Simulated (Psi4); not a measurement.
**C₄H₆F₈O₃Ru: single-point calculation**

C₄H₆F₈O₃Ru, SMILES [OH2]->[Ru]12(<-[OH2])(<-[OH2])(<-[C](F)(F)=[C]->1(F)F)<-[C](F)(F)=[C]->2(F)F, computed with HF/def2-SVP, RHF, core potentials def2 (Psi4 1.11).

The geometry comes from this level: GFN2-xTB.

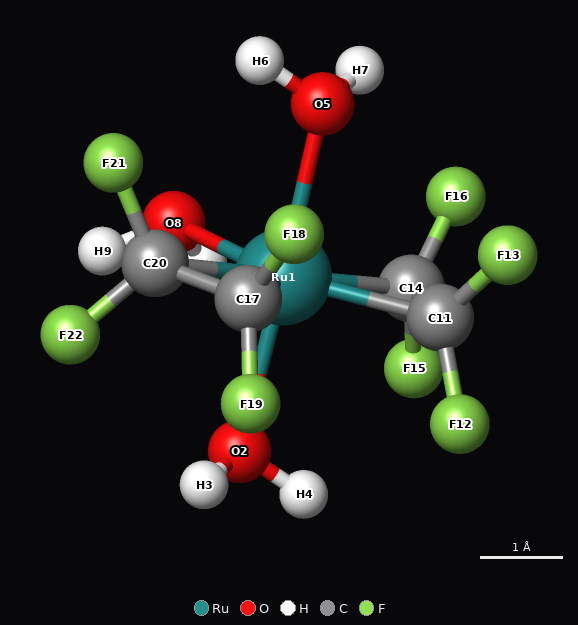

Fig. 1: The input geometry (ball-and-stick view, seen at a tilt; atoms are numbered from 1 in the order of the input). Sticks mark near contacts.

### The input (c4h6f8o3ru_ase.py)
```python
import numpy as np
from ase.calculators.psi4 import Psi4
from ase import Atoms

a = Atoms(['Ru', 'O', 'H', 'H', 'O', 'H', 'H', 'O', 'H', 'H', 'C', 'F', 'F', 'C', 'F', 'F', 'C', 'F', 'F', 'C', 'F', 'F'], positions=[
    [-0.007920, 0.080350, -0.032230],
    [0.198890, -1.951800, -0.998540],
    [-0.523020, -2.542400, -0.734650],
    [1.024970, -2.384980, -0.735290],
    [-0.212350, 2.104720, 0.843930],
    [-1.048450, 2.535600, 0.616220],
    [0.514720, 2.696850, 0.604590],
    [-0.087470, 1.066280, -2.219920],
    [-0.822080, 0.639160, -2.674640],
    [0.723310, 0.791710, -2.662790],
    [1.521320, -0.336040, 1.192180],
    [1.784850, -1.661230, 1.363620],
    [1.618360, 0.301870, 2.368950],
    [1.969930, 0.286690, -0.021380],
    [2.729500, -0.465070, -0.882310],
    [2.519860, 1.537070, 0.057320],
    [-1.443160, -0.627870, 1.171550],
    [-1.678420, -0.022360, 2.346170],
    [-1.446650, -1.979110, 1.341260],
    [-1.988160, -0.102050, -0.048540],
    [-2.771590, 1.017690, 0.023020],
    [-2.576440, -0.985070, -0.918530],
])
calc = Psi4(atoms=a, method='hf', basis='def2-SVP', memory='3300MB', num_threads=1, charge=0, multiplicity=1, label='c4h6f8o3ru', reference='rhf')
calc.psi4.set_options({'puream': True, 'e_convergence': 1e-09, 'd_convergence': 1e-08, 'scf_type': 'df'})
a.calc = calc

print(f'energy: {a.get_potential_energy():.6f} eV')
```

Hardware: 1 thread of Intel Xeon (Sapphire Rapids), 64 GiB of memory available, shared host.

Launched with:
```bash
python c4h6f8o3ru_ase.py
```

### Log
```
=> Loading Basis Set <=

    Name: DEF2-SVP
    Role: ORBITAL
    Keyword: BASIS

    !!!  WARNING: ECP capability is in beta. Please check occupations closely.  !!!

         ---------------------------------------------------------
                                   SCF
                              RHF Reference
                        1 Threads,   3147 MiB Core
         ---------------------------------------------------------

  ==> Geometry <==

    Molecular point group: c1
    Full point group: C1

    Geometry (in Angstrom), charge = 0, multiplicity = 1:

       Center              X                  Y                   Z               Mass
    ------------   -----------------  -----------------  -----------------  -----------------
         RU          -0.012347310271     0.144344382496    -0.282036830071   101.904344100000
         O            0.194462689729    -1.887805617504    -1.248346830071    15.994914619570
         H           -0.527447310271    -2.478405617504    -0.984456830071     1.007825032230
         H            1.020542689729    -2.320985617504    -0.985096830071     1.007825032230
         O           -0.216777310271     2.168714382496     0.594123169929    15.994914619570
         H           -1.052877310271     2.599594382496     0.366413169929     1.007825032230
         H            0.510292689729     2.760844382496     0.354783169929     1.007825032230
         O           -0.091897310271     1.130274382496    -2.469726830071    15.994914619570
         H           -0.826507310271     0.703154382496    -2.924446830071     1.007825032230
         H            0.718882689729     0.855704382496    -2.912596830071     1.007825032230
         C            1.516892689729    -0.272045617504     0.942373169929    12.000000000000
         F            1.780422689729    -1.597235617504     1.113813169929    18.998403162730
         F            1.613932689729     0.365864382496     2.119143169929    18.998403162730
         C            1.965502689729     0.350684382496    -0.271186830071    12.000000000000
         F            2.725072689729    -0.401075617504    -1.132116830071    18.998403162730
         F            2.515432689729     1.601064382496    -0.192486830071    18.998403162730
         C           -1.447587310271    -0.563875617504     0.921743169929    12.000000000000
         F           -1.682847310271     0.041634382496     2.096363169929    18.998403162730
         F           -1.451077310271    -1.915115617504     1.091453169929    18.998403162730
         C           -1.992587310271    -0.038055617504    -0.298346830071    12.000000000000
         F           -2.776017310271     1.081684382496    -0.226786830071    18.998403162730
         F           -2.580867310271    -0.921075617504    -1.168336830071    18.998403162730

  Running in c1 symmetry.

  Rotational constants: A =      0.02008  B =      0.01328  C =      0.01239 [cm^-1]
  Rotational constants: A =    601.84510  B =    398.21342  C =    371.54806 [MHz]
  Nuclear repulsion = 1669.213451318432590

  Charge       = 0
  Multiplicity = 1
  Electrons    = 142
  Nalpha       = 71
  Nbeta        = 71

  ==> Algorithm <==

  SCF Algorithm Type is DF.
  DIIS enabled.
  MOM disabled.
  Fractional occupation disabled.
  Guess Type is SAD.
  Energy threshold   = 1.00e-09
  Density threshold  = 1.00e-08
  Integral threshold = 1.00e-12

  ==> Primary Basis <==

  Basis Set: DEF2-SVP
    Blend: DEF2-SVP
    Number of shells: 119
    Number of basis functions: 271
    Number of Cartesian functions: 291
    Spherical Harmonics?: true
    Max angular momentum: 3

  Core potential: DEF2-SVP
    Number of shells: 4
    Number of ECP primitives: 14
    Number of ECP core electrons: 28
    Max angular momentum: 3

   => Loading Basis Set <=

    Name: (DEF2-SVP AUX)
    Role: JKFIT
    Keyword: DF_BASIS_SCF

  ==> Integral Setup <==

  DFHelper Memory: AOs need 0.738 GiB; user supplied 2.305 GiB.
  SCF_SUBTYPE=INCORE selected. In-core MEM_DF algorithm will be used.
  Using in-core AOs.

  ==> MemDFJK: Density-Fitted J/K Matrices <==

    J tasked:                   Yes
    K tasked:                   Yes
    wK tasked:                   No
    Memory [MiB]:              2360
    Algorithm:                 Core
    Schwarz Cutoff:           1E-12
    Mask sparsity (%):      15.3511
    Fitting Condition:        1E-10

   => Auxiliary Basis Set <=

  Basis Set: (DEF2-SVP AUX)
    Blend: DEF2-UNIVERSAL-JKFIT
    Number of shells: 460
    Number of basis functions: 1510
    Number of Cartesian functions: 1883
    Spherical Harmonics?: true
    Max angular momentum: 6

  Minimum eigenvalue in the overlap matrix is 6.2285781362E-04.
  Reciprocal condition number of the overlap matrix is 1.0433420034E-04.
    Using symmetric orthogonalization.

  ==> Pre-Iterations <==

  SCF Guess: Superposition of Atomic Densities via on-the-fly atomic UHF (no occupation information).

   -------------------------
    Irrep   Nso     Nmo
   -------------------------
     A        271     271
   -------------------------
    Total     271     271
   -------------------------

  ==> Iterations <==

                           Total Energy        Delta E     RMS |[F,P]|

   @DF-RHF iter SAD: -1266.00149931185820   -1.26600e+03   0.00000e+00
   @DF-RHF iter   1: -1267.65255501484421   -1.65106e+00   3.66765e-03 ADIIS/DIIS
   @DF-RHF iter   2: -1267.85863384806066   -2.06079e-01   2.84550e-03 ADIIS/DIIS
   @DF-RHF iter   3: -1268.07661514233587   -2.17981e-01   7.88486e-04 ADIIS/DIIS
   @DF-RHF iter   4: -1268.09730385174407   -2.06887e-02   2.92342e-04 ADIIS/DIIS
   @DF-RHF iter   5: -1268.10234870958152   -5.04486e-03   8.38625e-05 DIIS
   @DF-RHF iter   6: -1268.10305177770488   -7.03068e-04   3.56777e-05 DIIS
   @DF-RHF iter   7: -1268.10324498967748   -1.93212e-04   1.98167e-05 DIIS
   @DF-RHF iter   8: -1268.10332404111000   -7.90514e-05   1.05093e-05 DIIS
   @DF-RHF iter   9: -1268.10336092725515   -3.68861e-05   4.75572e-06 DIIS
   @DF-RHF iter  10: -1268.10336804923531   -7.12198e-06   2.55367e-06 DIIS
   @DF-RHF iter  11: -1268.10336977593056   -1.72670e-06   1.39267e-06 DIIS
   @DF-RHF iter  12: -1268.10337030754499   -5.31614e-07   6.79476e-07 DIIS
   @DF-RHF iter  13: -1268.10337043137702   -1.23832e-07   3.61374e-07 DIIS
   @DF-RHF iter  14: -1268.10337046221525   -3.08382e-08   2.45282e-07 DIIS
   @DF-RHF iter  15: -1268.10337048047177   -1.82565e-08   1.73933e-07 DIIS
   @DF-RHF iter  16: -1268.10337049392479   -1.34530e-08   9.65631e-08 DIIS
   @DF-RHF iter  17: -1268.10337049670716   -2.78237e-09   5.19257e-08 DIIS
   @DF-RHF iter  18: -1268.10337049734540   -6.38238e-10   1.60987e-08 DIIS
   @DF-RHF iter  19: -1268.10337049738200   -3.66072e-11   7.18290e-09 DIIS
  Energy and wave function converged.

  ==> Post-Iterations <==

    Orbital Energies [Eh]
    ---------------------

    Doubly Occupied:

       1A    -26.309359     2A    -26.309319     3A    -26.308041
       4A    -26.307888     5A    -26.307627     6A    -26.307404
       7A    -26.302488     8A    -26.302393     9A    -20.638281
      10A    -20.637316    11A    -20.636264    12A    -11.398274
      13A    -11.398233    14A    -11.376414    15A    -11.376320
      16A     -3.586576    17A     -2.290240    18A     -2.269828
      19A     -2.268512    20A     -1.642585    21A     -1.641080
      22A     -1.625606    23A     -1.625087    24A     -1.580435
      25A     -1.579918    26A     -1.570098    27A     -1.569711
      28A     -1.402220    29A     -1.399645    30A     -1.397927
      31A     -1.049862    32A     -1.028191    33A     -0.865443
      34A     -0.863516    35A     -0.811494    36A     -0.805832
      37A     -0.801079    38A     -0.793261    39A     -0.781692
      40A     -0.781158    41A     -0.775540    42A     -0.770621
      43A     -0.741018    44A     -0.737082    45A     -0.735413
      46A     -0.729444    47A     -0.719392    48A     -0.687938
      49A     -0.685492    50A     -0.681918    51A     -0.677897
      52A     -0.674394    53A     -0.664735    54A     -0.659250
      55A     -0.658699    56A     -0.656833    57A     -0.650125
      58A     -0.641797    59A     -0.640429    60A     -0.634608
      61A     -0.630757    62A     -0.628658    63A     -0.597159
      64A     -0.590854    65A     -0.583832    66A     -0.455103
      67A     -0.447177    68A     -0.438332    69A     -0.428333
      70A     -0.392066    71A     -0.362040

    Virtual:

      72A      0.089877    73A      0.134840    74A      0.138924
      75A      0.170758    76A      0.173835    77A      0.196893
      78A      0.220843    79A      0.225809    80A      0.240574
      81A      0.250664    82A      0.251024    83A      0.284309
      84A      0.289418    85A      0.298150    86A      0.312556
      87A      0.390370    88A      0.409996    89A      0.458552
      90A      0.467656    91A      0.478520    92A      0.518350
      93A      0.529452    94A      0.533191    95A      0.545377
      96A      0.613625    97A      0.624847    98A      0.636815
      99A      0.663524   100A      0.664201   101A      0.683399
     102A      0.689365   103A      0.710664   104A      0.717011
     105A      0.729497   106A      0.741370   107A      0.761906
     108A      0.789512   109A      0.791508   110A      0.804925
     111A      0.846251   112A      0.852892   113A      0.860913
     114A      0.868930   115A      0.884646   116A      0.898543
     117A      0.907759   118A      0.913106   119A      0.928992
     120A      0.967587   121A      1.005810   122A      1.038424
     123A      1.058275   124A      1.158308   125A      1.192315
     126A      1.225895   127A      1.257371   128A      1.266814
     129A      1.268584   130A      1.296981   131A      1.303192
     132A      1.351087   133A      1.381652   134A      1.401341
     135A      1.412690   136A      1.425461   137A      1.441731
     138A      1.448887   139A      1.464404   140A      1.475285
     141A      1.479368   142A      1.494740   143A      1.549790
     144A      1.555473   145A      1.576000   146A      1.580498
     147A      1.590186   148A      1.617375   149A      1.619360
     150A      1.626171   151A      1.650225   152A      1.656779
     153A      1.680336   154A      1.690573   155A      1.698517
     156A      1.704605   157A      1.716187   158A      1.722095
     159A      1.722171   160A      1.750511   161A      1.765948
     162A      1.773786   163A      1.783427   164A      1.785888
     165A      1.791211   166A      1.818931   167A      1.841628
     168A      1.889777   169A      1.910782   170A      1.921872
     171A      1.937150   172A      1.963121   173A      1.984823
     174A      1.999121   175A      2.016919   176A      2.026768
     177A      2.030838   178A      2.038747   179A      2.053598
     180A      2.097939   181A      2.114482   182A      2.130344
     183A      2.173754   184A      2.178432   185A      2.198941
     186A      2.225826   187A      2.232883   188A      2.244894
     189A      2.287361   190A      2.328638   191A      2.339281
     192A      2.345346   193A      2.386445   194A      2.398151
     195A      2.425413   196A      2.456845   197A      2.465238
     198A      2.495791   199A      2.508662   200A      2.509365
     201A      2.525234   202A      2.529024   203A      2.554600
     204A      2.559860   205A      2.574531   206A      2.581868
     207A      2.620077   208A      2.635200   209A      2.640459
     210A      2.644282   211A      2.678869   212A      2.722859
     213A      2.731381   214A      2.776456   215A      2.869543
     216A      3.225914   217A      3.229429   218A      3.302390
     219A      3.312025   220A      3.317455   221A      3.328505
     222A      3.436121   223A      3.438134   224A      3.438203
     225A      3.442254   226A      3.443746   227A      3.450259
     228A      3.453325   229A      3.455788   230A      3.459707
     231A      3.461191   232A      3.464714   233A      3.465454
     234A      3.468313   235A      3.472588   236A      3.474439
     237A      3.484956   238A      3.517210   239A      3.519256
     240A      3.524250   241A      3.536775   242A      3.544653
     243A      3.552334   244A      3.561289   245A      3.659797
     246A      3.663039   247A      3.673454   248A      3.687039
     249A      3.738323   250A      3.777354   251A      3.803669
     252A      3.810984   253A      3.863082   254A      3.882027
     255A      3.883627   256A      3.893180   257A      3.900973
     258A      4.024599   259A      4.034083   260A      4.112174
     261A      4.131338   262A      4.193285   263A      4.198406
     264A      4.202130   265A      4.205360   266A      4.214015
     267A      4.296502   268A      4.307410   269A      4.365380
     270A      4.371131   271A     46.194537

    Final Occupation by Irrep:
              A
    DOCC [    71 ]
    NA   [    71 ]
    NB   [    71 ]

  @DF-RHF Final Energy: -1268.10337049738200

   => Energetics <=

    Nuclear Repulsion Energy =           1669.2134513184325897
    One-Electron Energy =               -5127.9865467578656535
    Two-Electron Energy =                2190.6697249420508342
    Total Energy =                      -1268.1033704973820022

Computation Completed

Properties will be evaluated at   0.000000,   0.000000,   0.000000 [a0]

Properties computed using the SCF density matrix

 Multipole Moments:

 ------------------------------------------------------------------------------------
     Multipole            Electronic (a.u.)      Nuclear  (a.u.)        Total (a.u.)
 ------------------------------------------------------------------------------------

 L = 1.  Multiply by 2.5417464519 to convert [e a0] to [Debye]
 Dipole X            :         -0.5663475            0.5318104           -0.0345371
 Dipole Y            :          6.4121518           -5.8943727            0.5177792
 Dipole Z            :        -10.7596612            8.4797872           -2.2798740
 Magnitude           :                                                    2.3381859

 ------------------------------------------------------------------------------------

	total time  =         26 seconds =       0.43 minutes
```

### Standard output
```
energy: -34506.850333 eV
```

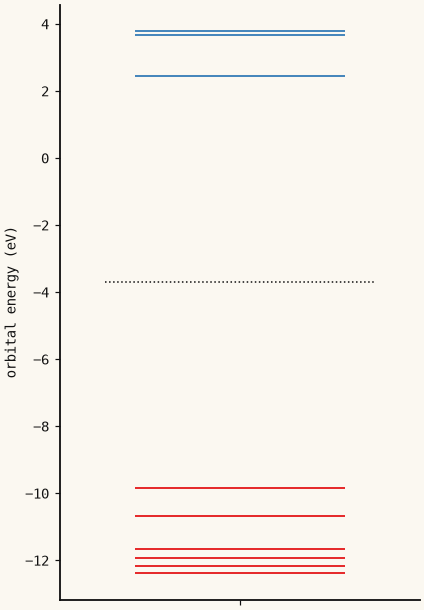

Fig. 2: Orbital energies near the frontier; the dotted line parts filled from empty levels, and levels within 0.02 eV of each other stand side by side. Highest filled −9.85 eV, lowest empty 2.45 eV, 12.30 eV apart.

### Results in brief

- outcome: converged
- total energy: −1268.103370 hartree
- basis functions: 271
- HOMO: −9.85 eV
- LUMO: 2.45 eV
- dipole moment: 5.94 D
- wall time: 27 s
- peak memory: 1.3 GiB
